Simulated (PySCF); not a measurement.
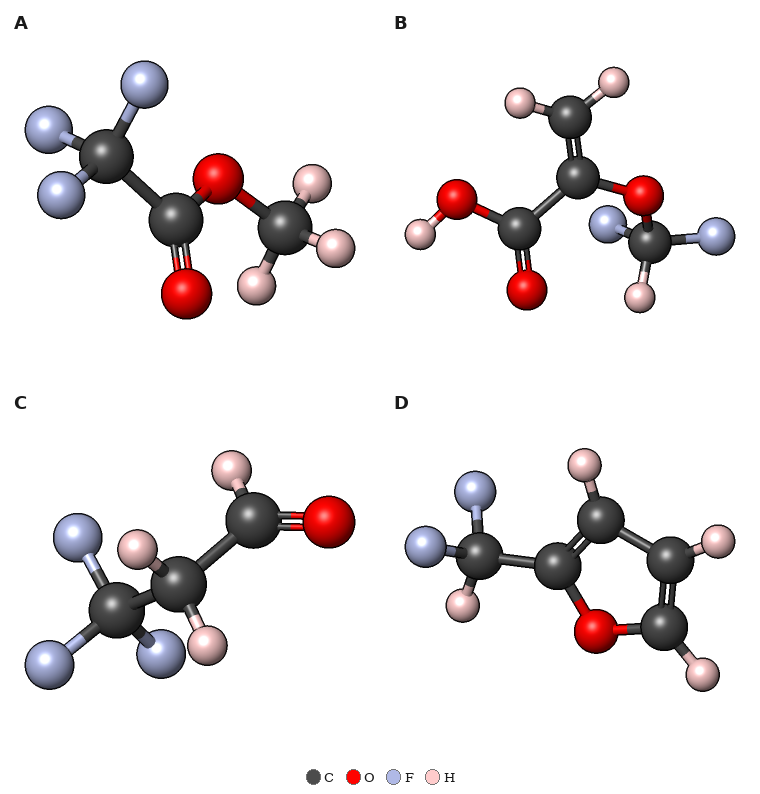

Source: calculation with PySCF.

```xyz
10
charge 0, multiplicity 1
O     2.3360    0.8575   -0.1018
C     1.1724    0.8203    0.1527
C     0.3638   -0.4614    0.2405
C    -1.0465   -0.2767   -0.2868
F    -1.0666    0.0722   -1.5784
F    -1.7685   -1.3998   -0.1780
F    -1.7156    0.6762    0.3789
H     0.5839    1.7293    0.3691
H     0.2928   -0.7495    1.2937
H     0.8571   -1.2635   -0.3123
```

Which panel shows the molecule in this file?

C. The file holds C3H3F3O, `O=CCC(F)(F)F`.

Timing: 4 timed runs behind this (inputs of 10 to 13 atoms) took 20 to 55 s of wall time each, on one thread (processor not recorded).
